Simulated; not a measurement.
# C on a two-dimensional sheet of SnGe of the honeycomb type: a line through a two-coordinate scan

One line of a two-coordinate grid on C on a two-dimensional sheet of SnGe of the honeycomb type (2 atoms of substrate and one adsorbate in a 1 × 1 cell): height of C3 above the plane of Ge1 is varied, at position of C3 along the long diagonal of the hexagonal surface cell, from above Ge1 = 1.67 Å.

Method: DFT PBE+D3(BJ), scalar-relativistic, plane waves, PAW.

20 further runs of the same task are left out: 20 set aside as unsound or not needed.

## 1. The structure to begin with

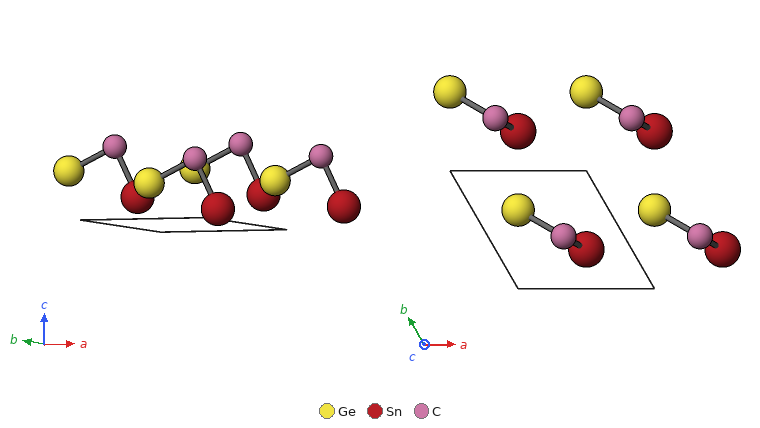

The starting structure, seen from the side (left, normal up) and from above (right) (germanium yellow, tin red, carbon pink; 2×2 surface cells, with atoms on the cell's edges repeated; the outline under the slab is one cell, and the vacuum is left out).

As a file:

```
Ge Sn C
1.0
     4.33841    0.00000    0.00000
    -2.16920    3.75717    0.00000
     0.00000    0.00000   17.77709
Ge Sn C
1 1 1
Direct
  0.33333 0.66667 0.26872
  0.66667 0.33333 0.22501
  0.55556 0.44444 0.31991
```

This is the geometry of the first run shown, built on a cell relaxed beforehand with the same method.

## 2. The scan

Atoms count from 1 in the order of the input.

C is moved along a line over the surface and along the normal, above a rigid substrate.

First coordinate, position of C3 along the long diagonal of the hexagonal surface cell, from above Ge1: 9 values from 0.00 to 6.68 Å, periodic. Second coordinate, height of C3 above the plane of Ge1: 8 values from −0.30 to 3.71 Å.

Nothing else is relaxed. Points are written as (first, second).

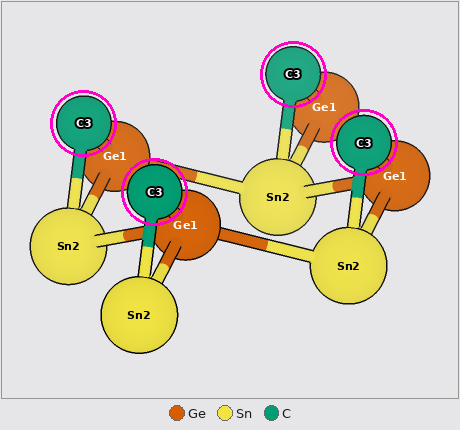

The geometry at (1.67 Å, 0.91 Å). Rings mark the moved atoms.

## 3. The run at (1.67 Å, 0.91 Å)

A dipole layer in the vacuum cancels the field that periodic copies would set up if the slab's two faces differ.

Input file input.yaml:

```yaml
crystal:
  lattice:
    - [4.3384064002, 0.0, 0.0]
    - [-2.1692032001, 3.7571701546, 0.0]
    - [0.0, 0.0, 17.7770937328]
  atoms:
    - { symbol: Ge, position: [0.3333333333, 0.6666666667, 0.2687218622] }
    - { symbol: Sn, position: [0.6666666667, 0.3333333333, 0.2250086578] }
    - { symbol: C, position: [0.5555555556, 0.4444444444, 0.3199113319], spin: 2.0 }
basis:
  ecutwfc: 420
kpoints:
  mp_grid: { grid: [6, 6, 1] }
hamiltonian:
  xc: pbe
  pseudopotentials: { kind: paw, paw: { folder: soft_1 } }
  dispersion: d3bj
scf:
  occupations: { method: gaussian, width: 0.05 }
output:
  forces: true
  eigenvalues: true
  populations: true
magnetization:
  spin_polarized: true
efield:
  axis: 3
  dipole_correction: true
  ramp_width: 0.04
```

Command:

```bash
$ dft run input.yaml --threads 1 --pin off --max-ram 3072MiB --backend cpu --events-out ev --progress --plain --runs-dir out
```

Standard output, cut to the lines that bear on the results:

```text
Warning: RAYON_NUM_THREADS=1 ignored (pool sized by the plan → 1); use --threads N
[...]
Pseudopotentials: kind: paw
Pseudopotential: Ge, paw, valence charge 14, recommended cutoff 420 eV (normal), <dir>
Pseudopotential: Sn, paw, valence charge 14, recommended cutoff 420 eV (normal), <dir>
Pseudopotential: C, paw, valence charge 4, recommended cutoff 420 eV (normal), <dir>
Functional definition: PBE
[...]
Crystal: 3 atoms, lattice volume = 289.769 Å³
Basis set: ecut = 420 eV, 5681 PW (Γ), exchange–correlation on 60×60×240 points (8 copies of the dense FFT grid, shifted against one another)
Bands: 21, of which v1, the nominal top of the filled ones, is band 16 counted from 1 (15 counted from 0)
Symmetry: 2 space group operations
k-points: 13 of 36 (time reversal used)
[...]
Starting moments: Σ|m| = 2 μB on 1 of 3 sites
[...]
SCF iter   1: F=—  HF=-10565.789253 eV  |F-HF|=—  |Δ(HF+E_count)|=         —  Δρ=3.48e-2 (↑1.20e-2 ↓3.48e-2)  dr2=1.41e1  dr2_m=5.10e-1  M=0.437 μB ∫|m|=0.839 μB  β_m=0.30  ethr=3.10e-3  p=0.000 e·Å  D=1.89e-6 V/Å  ΔV_dip=-0.00 eV  dr2_dipole=1.11e0  V_vac-E_F(+/−)=6.44/6.44 eV  ⟨swp⟩=8.5 [...]
spin=Collinear: LDOS preconditioning applied to the charge; magnetization (m = ρ↑ − ρ↓) channel mixes plain (no charge-response kernel on spin).
[...]
spin-set hold released at iteration 8 (site moments contracting): the magnetisation degrees of freedom join the quasi-Newton model from the next iteration; the mixer history was flushed
[...]
density mixer auto → msr1: a metal under ldos (density of states about μ 1.05 of a free-electron gas's, 40 screened modes)
[...]
SCF iter  22: F=-10564.277617 eV  HF=-10564.277617 eV  |F-HF|=1.46e-10  |Δ(HF+E_count)|=  7.53e-10  Δρ=1.05e-7 (↑1.05e-7 ↓9.24e-8)  dr2=3.86e-11  dr2_m=2.03e-11  M=0.239 μB ∫|m|=0.252 μB  ethr=1.00e-12  p=-0.137 e·Å  D=-8.55e-2 V/Å  ΔV_dip=1.52 eV  dr2_dipole=1.83e-13  [...]
SCF converged after 22 iterations
Magnetization: 0.2386 μB (16.1193 up, 15.8807 down)
Absolute magnetization: 0.2524 μB (∫|ρ↑−ρ↓|, with the PAW one-centre terms)
Spin contamination: 0.0023 ħ² per cell (⟨S²⟩ above its minimum at these occupations)
Per-site moments (μB) at R_I (Å): [(0.00819169760912812, 0.7844564014042266), (0.004564941003110829, 0.776485409076626), (0.1015813794721509, 0.776485409076626)]
Free energy (F): -10564.277617 eV
[...]
E sigma→0 (E₀):  -10564.276126 eV
Entropy (-TS):   -0.002981 eV (-0.994 meV/atom)
Fermi energy:    -2.245572 eV
Dipole field:    D = -0.085545 V/Å  (p = -0.136988 e·Å, saw-weighted, corrected)
Work function:   Φ+ = 5.8585 eV   Φ− = 4.3377 eV
Levels:          The Fermi level and band energies are counted from a zero that moves with the ramp; work functions are not
[...]
--- Forces (eV/Å), atoms counted from 1 ---
  atom   1  Ge     0.21335286    -0.12317933     1.68645686
  atom   2  Sn     3.20989738    -1.85323511    -5.52445077
  atom   3  C     -3.42324719     1.97641269     3.83798554
[...]
--- Band table (eV; the first three rows and the last of 26) ---
[... band rows left out ...]
[...]
--- Löwdin populations: 3 sites ---
  site symbol       q [e]    m [muB]
     0     Ge     13.7954     0.0135
     1     Sn     13.4665     0.0354
     2      C      4.5716     0.1854
  spilling = 0.005203 (of n_electrons = 32.000000)
```

It took 39 s on 1 thread of Arm Neoverse V1, shared host; peak memory 0.49 GiB.

From the log: work function 5.86 eV (top face), 4.34 eV (bottom face); dipole along +c -0.137 e·Å per cell.

## 4. Point (1.67 Å, 1.51 Å)

Changes to input.yaml since step 3:

```diff
@@ -8,3 +8,3 @@
     - { symbol: Sn, position: [0.6666666667, 0.3333333333, 0.2250086578] }
-    - { symbol: C, position: [0.5555555556, 0.4444444444, 0.3199113319], spin: 2.0 }
+    - { symbol: C, position: [0.5555555556, 0.4444444444, 0.3536626305], spin: 2.0 }
 basis:
@@ -23,2 +23,6 @@
   populations: true
+  write_density: true
+  write_potential: true
+  elf: true
+  volumetric_format: npy
 magnetization:
```

Command:

```bash
$ dft run input.yaml --threads 1 --pin off --max-ram 3072MiB --backend cpu --events-out ev --progress --plain --runs-dir out
```

Standard output, cut to the lines that bear on the results:

```text
Warning: RAYON_NUM_THREADS=1 ignored (pool sized by the plan → 1); use --threads N
[...]
Pseudopotentials: kind: paw
Pseudopotential: Ge, paw, valence charge 14, recommended cutoff 420 eV (normal), <dir>
Pseudopotential: Sn, paw, valence charge 14, recommended cutoff 420 eV (normal), <dir>
Pseudopotential: C, paw, valence charge 4, recommended cutoff 420 eV (normal), <dir>
Functional definition: PBE
[...]
Crystal: 3 atoms, lattice volume = 289.769 Å³
Basis set: ecut = 420 eV, 5681 PW (Γ), exchange–correlation on 60×60×240 points (8 copies of the dense FFT grid, shifted against one another)
Bands: 21, of which v1, the nominal top of the filled ones, is band 16 counted from 1 (15 counted from 0)
Symmetry: 2 space group operations
k-points: 13 of 36 (time reversal used)
[...]
Starting moments: Σ|m| = 2 μB on 1 of 3 sites
[...]
WARN: The output density's exchange-correlation potential varies sharply where the density is thin. Do not read a vacuum level from v_tot or v_xc, or from such a field of the output density. On a cell that repeats whose density bears no net charge and no dipole along the vacuum's axis use [...]
Absolute magnetization: 1.3802 μB (∫|ρ↑−ρ↓|, with the PAW one-centre terms)
Spin contamination: 0.0453 ħ² per cell (⟨S²⟩ above its minimum at these occupations)
Per-site moments (μB) at R_I (Å): [(0.011323070628253926, 0.9286757885815655), (0.03771509559393651, 1.0043252915205902), (0.7663121265925331, 0.9286757885815655)]
Free energy (F): -10564.223183 eV
[...]
E sigma→0 (E₀):  -10564.221088 eV
Entropy (-TS):   -0.004191 eV (-1.397 meV/atom)
Fermi energy:    -2.553002 eV
Dipole field:    D = -0.103410 V/Å  (p = -0.165598 e·Å, saw-weighted, corrected)
Work function:   Φ+ = 6.3492 eV   Φ− = 4.5109 eV
Levels:          The Fermi level and band energies are counted from a zero that moves with the ramp; work functions are not
[...]
--- Forces (eV/Å), atoms counted from 1 ---
  atom   1  Ge     0.64357755    -0.37156967     1.82151750
  atom   2  Sn     0.38577719    -0.22272857    -0.22464649
  atom   3  C     -1.02935122     0.59429620    -1.59687156
[...]
--- Band table (eV; the first three rows and the last of 26) ---
[... band rows left out ...]
[...]
--- Löwdin populations: 3 sites ---
  site symbol       q [e]    m [muB]
     0     Ge     13.9755    -0.0032
     1     Sn     13.6154     0.1194
     2      C      4.2920     1.1577
  spilling = 0.003660 (of n_electrons = 32.000000)
```

Wall time 35 s (1 thread of Arm Neoverse V1, shared host); peak memory 0.49 GiB.

From the log: work function 6.35 eV (top face), 4.51 eV (bottom face); dipole along +c -0.166 e·Å per cell.

Site by site:

```tsv
atom	moment in the atom's sphere (μB)	Löwdin electrons
Ge1	0.01	13.98
Sn2	0.04	13.62
C3	0.77	4.29
```

The maps below are laid out on this run's own conventional cell (a, b, c = 7.514, 4.338, 17.777 Å).

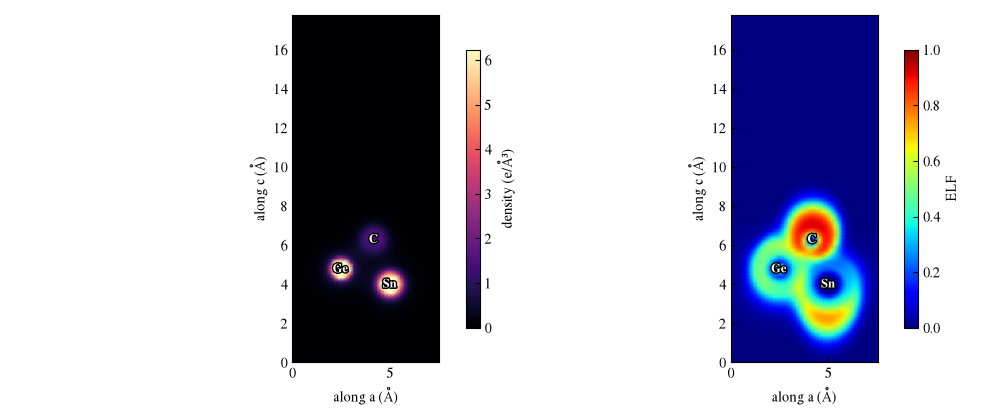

Density (left) and ELF (right) in a lattice plane of the grid's cell (edges 7.51 and 17.78 Å, at 0.000 of the third edge), which holds Ge and Sn and C. Only atoms in the plane are labelled; the density scale stops at 6.23 e/Å³. Both are smooth fields of the valence electrons: close to the nuclei they are not physical.

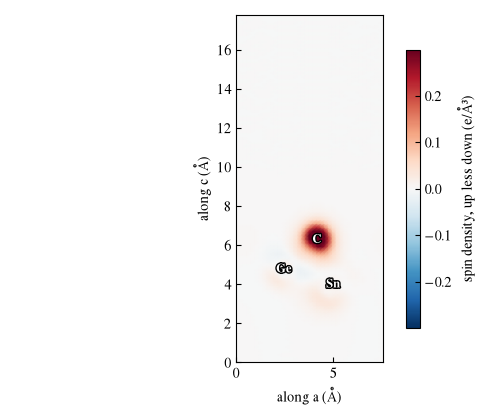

Spin density in a lattice plane of the grid's cell (edges 7.51 and 17.78 Å, at 0.000 of the third edge), which holds Ge and Sn and C.

Outside the cores ELF peaks at 0.92 beside C, off the lines to its neighbours, 0.8 Å from C; 0.74 outside the outer layer, 1.8 Å from Sn; 0.68 on the Ge–Sn line, 1.2 Å from Ge.

(Continued in part 2 of 2.)
